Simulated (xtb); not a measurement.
**Run report: C$_{3}$H$_{9}$AlBN, calculation of the molecule and its ions**

- system: C$_{3}$H$_{9}$AlBN, SMILES B[N]([AlH2])C(=C)C
- method: GFN1-xTB (xtb 6.7.1)

The geometry was optimised with GFN2-xTB.

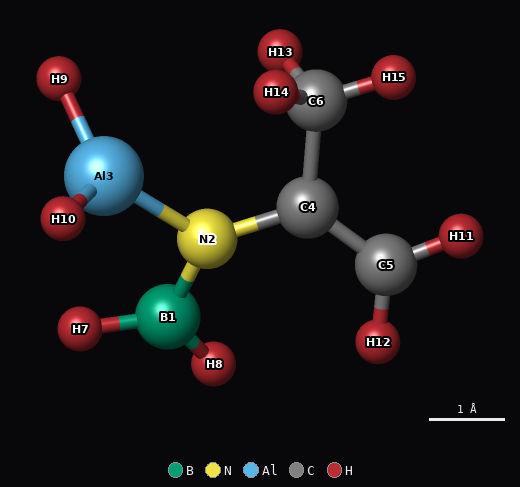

**Figure 1.** The structure as given in the input (ball-and-stick view, seen at a tilt; atoms are numbered from 1 in the order of the input). Sticks mark near contacts.

The input (coord)
```
$coord
      1.849210396514     -3.312482026595      0.470900852995  b
      1.001309181655     -0.815756973478      0.164859707112  n
      3.441890471610      1.338511911334      1.353402953196  al
     -1.390328201671     -0.054764263092     -0.701239570326  c
     -2.872440401215     -1.398416229484     -2.213681874170  c
     -2.045893091565      2.548201192752      0.215164216550  c
      3.976191636086     -3.444479396400      1.217852898276  h
      0.614501141206     -5.113731174066      0.127537616151  h
      3.244810934072      2.450615735676      4.038836057118  h
      5.676302641367      2.105891896022     -0.345347449275  h
     -4.672310048615     -0.684893439348     -2.830412892203  h
     -2.334643243408     -3.238763810474     -2.881718956487  h
     -2.192441352530      2.543987103494      2.274039726591  h
     -0.495826340579      3.834859019226     -0.294419330217  h
     -3.800277031145      3.241220454436     -0.595773955311  h
$end
```

File input.inp
```
$chrg 0
$spin 0
$end
```

Run on 1 thread of Intel Xeon @ 2.70GHz, 189 GiB of memory available, shared host.

Launch command:
```bash
xtb --vipea --acc 0.001 -I input.inp -- coord | tee xtb.out
```

Log
```
* xtb version 6.7.1
   ID    Z sym.   atoms
    1    5 b      1
    2    7 n      2
    3   13 al     3
    4    6 c      4-6
    5    1 h      7-15

           -------------------------------------------------
          |                Calculation Setup                |
           -------------------------------------------------

          program call               : xtb --vipea --acc 0.001 -I input.inp -- coord
          coordinate file            : coord
          omp threads                :                     1

molecular fragmentation (1/2 indicates fragments):
111111121211111
# atoms in fragment 1/2:    13     2
 fragment masses (1/2) :       94.89        2.02
CMA distance (Bohr)    :   3.112
constraining FC (au)   :  0.0500

           -------------------------------------------------
          |                 G F N 1 - x T B                 |
           -------------------------------------------------

      * Hamiltonian:
        H0-scaling (s, p, d)           1.850000    2.250000    2.000000
        zeta-weighting                 0.000000
      * Dispersion:
        s8                             2.400000
        a1                             0.630000
        a2                             5.000000
        s9                             0.000000
      * Repulsion:
        kExp                           1.500000
        rExp                           1.000000
      * Coulomb:
        alpha                          2.000000
        third order                    atomic
        anisotropic                    false
      * Halogen bond correction:
        rad-scale                      1.300000
        damping                        0.440000

          ...................................................
          :                      SETUP                      :
          :.................................................:
          :  # basis functions                  48          :
          :  # atomic orbitals                  47          :
          :  # shells                           31          :
          :  # electrons                        32          :
          :  # halogen bonds                     0          :
          :  max. iterations                   250          :
          :  Hamiltonian                  GFN1-xTB          :
          :  restarted?                      false          :
          :  GBSA solvation                  false          :
          :  PC potential                    false          :
          :  electronic temp.          300.0000000     K    :
          :  accuracy                    0.0010000          :
          :  -> integral cutoff          0.5500000E+02      :
          :  -> integral neglect         0.1000000E-10      :
          :  -> SCF convergence          0.1000000E-08 Eh   :
          :  -> wf. convergence          0.2000000E-07 e    :
          :  Broyden damping             0.4000000          :
          :  net charge                          0          :
          :  unpaired electrons                  0          :
          ...................................................

 iter      E             dE          RMSdq      gap      omega  full diag
   1    -17.2167374 -0.172167E+02  0.808E+00    4.23       0.0  T
   2    -17.2697379 -0.530005E-01  0.482E+00    4.26       1.0  T
   3    -17.2550142  0.147237E-01  0.175E+00    3.93       1.0  T
   4    -17.2801586 -0.251444E-01  0.380E-01    4.07       1.0  T
   5    -17.2807623 -0.603758E-03  0.276E-02    4.11       1.0  T
   6    -17.2807679 -0.556558E-05  0.899E-03    4.10       2.9  T
   7    -17.2807683 -0.436240E-06  0.176E-03    4.11      14.6  T
   8    -17.2807683 -0.124550E-07  0.331E-04    4.11      78.0  T
   9    -17.2807683 -0.541117E-09  0.222E-04    4.11     116.4  T
  10    -17.2807683 -0.158494E-09  0.347E-05    4.11     743.1  T
  11    -17.2807683 -0.291678E-11  0.153E-05    4.11    1683.4  T
  12    -17.2807683 -0.178346E-11  0.177E-06    4.11   14583.2  T
  13    -17.2807683 -0.177636E-13  0.666E-07    4.11   38753.1  T
  14    -17.2807683 -0.142109E-13  0.445E-08    4.11  100000.0  T
  15    -17.2807683  0.177636E-13  0.725E-09    4.11  100000.0  T

   *** convergence criteria satisfied after 15 iterations ***

         #    Occupation            Energy/Eh            Energy/eV
      -------------------------------------------------------------
         1        2.0000           -0.7395087             -20.1231
       ...           ...                  ...                  ...
        10        2.0000           -0.4937860             -13.4366
        11        2.0000           -0.4801307             -13.0650
        12        2.0000           -0.4696865             -12.7808
        13        2.0000           -0.4528481             -12.3226
        14        2.0000           -0.4458233             -12.1315
        15        2.0000           -0.4184968             -11.3879
        16        2.0000           -0.3934767             -10.7070 (HOMO)
        17                         -0.2425961              -6.6014 (LUMO)
        18                         -0.2044812              -5.5642
        19                         -0.1798610              -4.8943
        20                         -0.1621623              -4.4127
        21                         -0.1239937              -3.3740
       ...                                ...                  ...
        47                          1.1515651              31.3357
      -------------------------------------------------------------
                  HL-Gap            0.1508806 Eh            4.1057 eV
             Fermi-level           -0.3180364 Eh           -8.6542 eV

 SCC (total)                   0 d,  0 h,  0 min,  0.020 sec
 SCC setup                      ...        0 min,  0.000 sec (  0.574%)
 Dispersion                     ...        0 min,  0.000 sec (  0.278%)
 classical contributions        ...        0 min,  0.000 sec (  0.118%)
 integral evaluation            ...        0 min,  0.004 sec ( 22.577%)
 iterations                     ...        0 min,  0.006 sec ( 28.103%)
 molecular gradient             ...        0 min,  0.009 sec ( 47.361%)
 printout                       ...        0 min,  0.000 sec (  0.931%)

         :::::::::::::::::::::::::::::::::::::::::::::::::::::
         ::                     SUMMARY                     ::
         :::::::::::::::::::::::::::::::::::::::::::::::::::::
         :: total energy             -17.056032130831 Eh    ::
         :: gradient norm              0.023785592587 Eh/a0 ::
         :: HOMO-LUMO gap              4.105669588925 eV    ::
         ::.................................................::
         :: SCC energy               -17.280768342557 Eh    ::
         :: -> electrostatic           0.021050953955 Eh    ::
         :: repulsion energy           0.230574103181 Eh    ::
         :: dispersion energy         -0.005837891455 Eh    ::
         :: halogen bond corr.         0.000000000000 Eh    ::
         :: add. restraining           0.000000000000 Eh    ::
         :: total charge               0.000000000000 e     ::
         :::::::::::::::::::::::::::::::::::::::::::::::::::::

           -------------------------------------------------
          |        vertical delta SCC IP calculation        |
           -------------------------------------------------

 iter      E             dE          RMSdq      gap      omega  full diag
   1    -16.7463752 -0.167464E+02  0.135E+00    4.11       0.0  T
   2    -16.7531983 -0.682314E-02  0.106E+00    4.11       1.0  T
   3    -16.7746657 -0.214673E-01  0.569E-01    4.26       1.0  T
   4    -16.7788689 -0.420318E-02  0.318E-01    4.22       1.0  T
   5    -16.7800827 -0.121386E-02  0.154E-01    4.24       1.0  T
   6    -16.7803230 -0.240246E-03  0.173E-02    4.24       1.5  T
   7    -16.7803240 -0.102915E-05  0.604E-03    4.24       4.3  T
   8    -16.7803241 -0.139168E-06  0.309E-03    4.24       8.4  T
   9    -16.7803243 -0.122610E-06  0.131E-03    4.24      19.6  T
  10    -16.7803243 -0.254843E-07  0.248E-04    4.24     104.3  T
  11    -16.7803243 -0.164455E-10  0.522E-05    4.24     494.5  T
  12    -16.7803243 -0.516600E-10  0.957E-06    4.24    2699.2  T
  13    -16.7803243 -0.401457E-12  0.530E-06    4.24    4868.8  T
  14    -16.7803243 -0.635936E-12  0.774E-07    4.24   33371.2  T
  15    -16.7803243 -0.710543E-14  0.257E-07    4.24  100000.0  T
  16    -16.7803243 -0.319744E-13  0.860E-08    4.24  100000.0  T
  17    -16.7803243  0.390799E-13  0.356E-08    4.24  100000.0  T
     SCC iter.                  ...        0 min,  0.007 sec
     gradient                   ...        0 min,  0.009 sec
------------------------------------------------------------------------
empirical IP shift (eV):    4.8455
delta SCC IP (eV):    8.7723
------------------------------------------------------------------------
           -------------------------------------------------
          |        vertical delta SCC EA calculation        |
           -------------------------------------------------

 iter      E             dE          RMSdq      gap      omega  full diag
   1    -17.3371919 -0.173372E+02  0.235E+00    1.34       0.0  T
   2    -17.4056247 -0.684329E-01  0.133E+00    0.05       1.0  T
   3    -17.4119316 -0.630691E-02  0.846E-01    0.50       1.0  T
   4    -17.4087893  0.314237E-02  0.559E-01    0.06       1.0  T
   5    -17.4148404 -0.605110E-02  0.411E-01    0.36       1.0  T
   6    -17.4160067 -0.116638E-02  0.195E-01    0.27       1.0  T
   7    -17.4165134 -0.506638E-03  0.103E-01    0.21       1.0  T
   8    -17.4167072 -0.193812E-03  0.194E-02    0.16       1.3  T
   9    -17.4166967  0.105378E-04  0.323E-02    0.18       1.0  T
  10    -17.4167174 -0.207727E-04  0.458E-03    0.17       5.6  T
  11    -17.4167179 -0.419611E-06  0.297E-04    0.16      86.9  T
  12    -17.4167179 -0.554294E-09  0.981E-05    0.16     263.1  T
  13    -17.4167179 -0.815028E-10  0.568E-05    0.16     454.2  T
  14    -17.4167179 -0.654623E-10  0.195E-05    0.16    1323.3  T
  15    -17.4167179 -0.828493E-11  0.322E-06    0.16    8023.9  T
  16    -17.4167179 -0.181188E-12  0.196E-07    0.16  100000.0  T
  17    -17.4167179 -0.177636E-13  0.220E-07    0.16  100000.0  T
  18    -17.4167179  0.248690E-13  0.401E-08    0.16  100000.0  T
     SCC iter.                  ...        0 min,  0.006 sec
     gradient                   ...        0 min,  0.009 sec
------------------------------------------------------------------------
empirical EA shift (eV):    4.8455
delta SCC EA (eV):   -1.1461
------------------------------------------------------------------------
           -------------------------------------------------
          |                Property Printout                |
           -------------------------------------------------

    * Orbital Energies and Occupations

         #    Occupation            Energy/Eh            Energy/eV
      -------------------------------------------------------------
         1        2.0000           -0.5337672             -14.5245
       ...           ...                  ...                  ...
         5        2.0000           -0.3658148              -9.9543
         6        2.0000           -0.3631199              -9.8810
         7        2.0000           -0.3579056              -9.7391
         8        2.0000           -0.3377711              -9.1912
         9        2.0000           -0.3305482              -8.9947
        10        2.0000           -0.2962599              -8.0616
        11        2.0000           -0.2909926              -7.9183
        12        2.0000           -0.2812320              -7.6527
        13        2.0000           -0.2619819              -7.1289
        14        2.0000           -0.2472265              -6.7274
        15        2.0000           -0.2204627              -5.9991
        16        2.0000           -0.1860468              -5.0626
        17        0.9598           -0.0330781              -0.9001 (HOMO)
        18        0.0402           -0.0270513              -0.7361 (LUMO)
        19                          0.0102968               0.2802
        20                          0.0254828               0.6934
        21                          0.0475732               1.2945
        22                          0.0717993               1.9538
        23                          0.0979160               2.6644
        24                          0.1057954               2.8788
        25                          0.1064265               2.8960
        26                          0.1263051               3.4369
        27                          0.1280810               3.4853
        28                          0.1396004               3.7987
       ...                                ...                  ...
        47                          1.3276199              36.1264
      -------------------------------------------------------------
                  HL-Gap            0.0060268 Eh            0.1640 eV
             Fermi-level           -0.0698136 Eh           -1.8997 eV

  Mulliken/CM5 charges         n(s)   n(p)   n(d)
     1b     0.04335 -0.17422   0.845  2.111  0.000
     2n    -0.36077 -0.51871   1.474  3.887  0.000
     3al    0.25042  0.11981   1.219  1.141  0.390
     4c     0.09055  0.14409   1.009  2.901  0.000
     5c    -0.31824 -0.41263   0.992  3.327  0.000
     6c    -0.07234 -0.20802   1.012  3.060  0.000
     7h    -0.13518 -0.01832   1.135  0.000  0.000
     8h    -0.13080 -0.01562   1.131  0.000  0.000
     9h    -0.17635 -0.09251   1.176  0.000  0.000
    10h    -0.17169 -0.08752   1.172  0.000  0.000
    11h    -0.02670  0.02822   1.027  0.000  0.000
    12h     0.00276  0.06093   0.997  0.000  0.000
    13h     0.00322  0.05937   0.997  0.000  0.000
    14h     0.00753  0.06759   0.992  0.000  0.000
    15h    -0.00577  0.04754   1.006  0.000  0.000

Wiberg/Mayer (AO) data.
largest (>0.10) Wiberg bond orders for each atom

 ---------------------------------------------------------------------------
     #   Z sym  total        # sym  WBO       # sym  WBO       # sym  WBO
 ---------------------------------------------------------------------------
     1   5 b    3.500 --     2 n    1.190     8 h    0.919     7 h    0.810
                             3 al   0.274     4 c    0.152     5 c    0.104
     2   7 n    3.425 --     1 b    1.190     4 c    1.091     3 al   0.904
     3  13 al   3.313 --     2 n    0.904    10 h    0.851     9 h    0.849
                             1 b    0.274     7 h    0.145
     4   6 c    3.876 --     5 c    1.545     2 n    1.091     6 c    0.996
                             1 b    0.152
     5   6 c    3.769 --     4 c    1.545    11 h    0.976    12 h    0.971
                             1 b    0.104
     6   6 c    3.982 --     4 c    0.996    15 h    0.983    13 h    0.961
                            14 h    0.924
     7   1 h    0.985 --     1 b    0.810     3 al   0.145
     8   1 h    0.987 --     1 b    0.919
     9   1 h    0.968 --     3 al   0.849
    10   1 h    0.969 --     3 al   0.851
    11   1 h    1.005 --     5 c    0.976
    12   1 h    1.009 --     5 c    0.971
    13   1 h    1.029 --     6 c    0.961
    14   1 h    1.014 --     6 c    0.924
    15   1 h    1.010 --     6 c    0.983
 ---------------------------------------------------------------------------

Topologies differ in total number of bonds
Writing topology from bond orders to xtbtopo.mol

 dipole moment from electron density (au)
     X       Y       Z
  -0.4571   1.7163   0.2695  total (Debye):    4.566

           -------------------------------------------------
          | TOTAL ENERGY              -17.191981643506 Eh   |
          | GRADIENT NORM               0.114739024524 Eh/α |
          | HOMO-LUMO GAP               0.163998658992 eV   |
           -------------------------------------------------

------------------------------------------------------------------------
------------------------------------------------------------------------
 total:
 *  cpu-time:     0 d,  0 h,  0 min,  0.070 sec
 * ratio c/w:     0.989 speedup
 SCF:
 *  cpu-time:     0 d,  0 h,  0 min,  0.059 sec
 * ratio c/w:     0.988 speedup
```

Standard error
```
normal termination of xtb
```

Results in brief

- outcome: converged
- electrons treated: 32
- total energy: −17.056032 hartree
- dispersion energy: −0.005838 hartree
- basis functions: 48
- peak memory: 0.072 GiB
